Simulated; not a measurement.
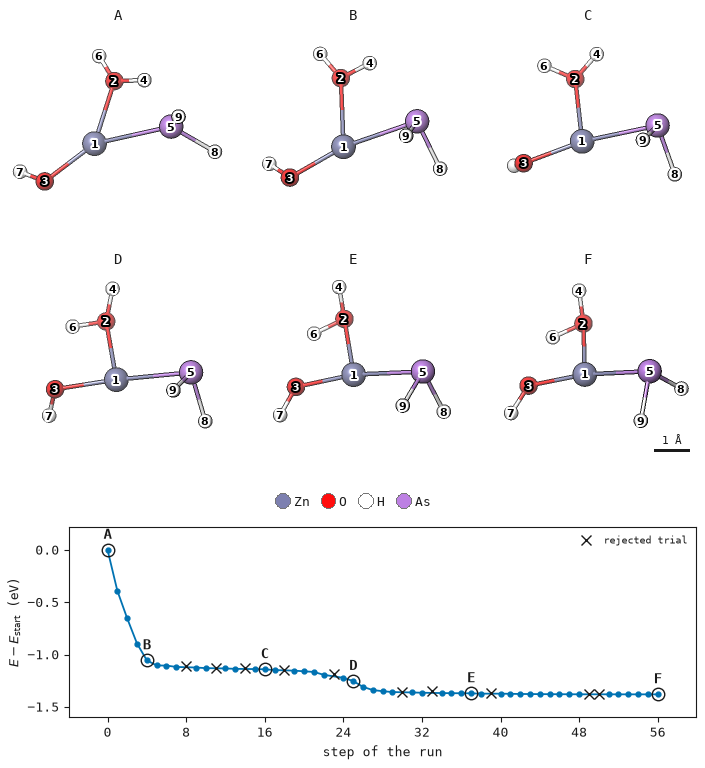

Frames of a relaxation of ZnAsH$_{5}$O$_{2}$ (started from a transition state, displaced along its imaginary mode), marked on the history of the run. A ball-and-stick model, seen from a free direction.

Level of theory: RKS PBE0-D4/def2-TZVP. Settings: force threshold 0.005 eV/Å; at most 200 steps.

### Describe the path.

The energy falls by 1.381 eV in 46 accepted moves (56 points after the start). Largest force component: 2.4 eV/Å at the start, 0.0043 eV/Å at the end. The line search rejected the trial steps at points 8, 11, 14, 18, 23, 30, 33, 39 and more of the run, counted from 0. The atom that moves furthest after the best rigid fit is H9 (1.74 Å). By element the largest moves are H 1.74 Å, O 1.23 Å, As 0.94 Å, Zn 0.81 Å. Some distances before and after: H4–As5 1.924 → 4.310 Å, Zn1–O2 2.014 → 2.239 Å, Zn1–As5 2.453 → 2.367 Å, O2–H4 1.006 → 0.960 Å. Bond angles that change, for instance: O2–Zn1–O3 136.8° → 76.4°, Zn1–O2–H6 134.9° → 83.5°, O2–Zn1–As5 72.9° → 117.1°. Among other motions, groups turn about Zn1–O3 by about 160°. From step 0 to 4: H4 moves most (0.73 Å), energy −1.056 eV. From step 4 to 16: H6 moves most (0.47 Å), energy −0.085 eV. From step 16 to 25: O3 moves most (0.58 Å), energy −0.112 eV. From step 25 to 37: H7 moves most (0.60 Å), energy −0.117 eV. From step 37 to 56: H8 moves most (0.60 Å), energy −0.010 eV.

```
step  E − E(0), eV  largest force component, eV/Å      note
   0        0.0000                         2.4024          
   1       -0.3914                         1.1068          
   2       -0.6545                         2.3846          
   3       -0.8949                         2.5030          
   4       -1.0560                         1.5076          
   5       -1.1047                         0.4858          
   6       -1.1057                         0.4353          
   7       -1.1188                         0.0977          
   8       -1.1129                         0.7409  rejected
   9       -1.1243                         0.0947          
  10       -1.1301                         0.0880          
  12       -1.1333                         0.0718          
  15       -1.1394                         0.0759          
  17       -1.1486                         0.1286          
  20       -1.1606                         0.2342          
  22       -1.1939                         0.5039          
  25       -1.2535                         0.4601          
  27       -1.3398                         0.3012          
  29       -1.3589                         0.1640          
  32       -1.3652                         0.1002          
  34       -1.3685                         0.0215          
  37       -1.3709                         0.1251          
  39       -1.3716                         0.3161  rejected
  41       -1.3756                         0.1950          
  44       -1.3786                         0.0398          
  46       -1.3795                         0.0725          
  49       -1.3798                         0.1369  rejected
  51       -1.3804                         0.0223          
  54       -1.3807                         0.0097          
  56       -1.3807                         0.0043
```

The PBE0-D4/def2-TZVP run behind this (9 atoms in its input) took 4.5 min of wall time on 8 threads of Intel Xeon at 2.5 GHz. The command was `dft run in.yaml --threads 8 --pin off --events-out ev --progress --plain --max-ram 19148MiB`. The host was shared with other jobs. The program was a development build.
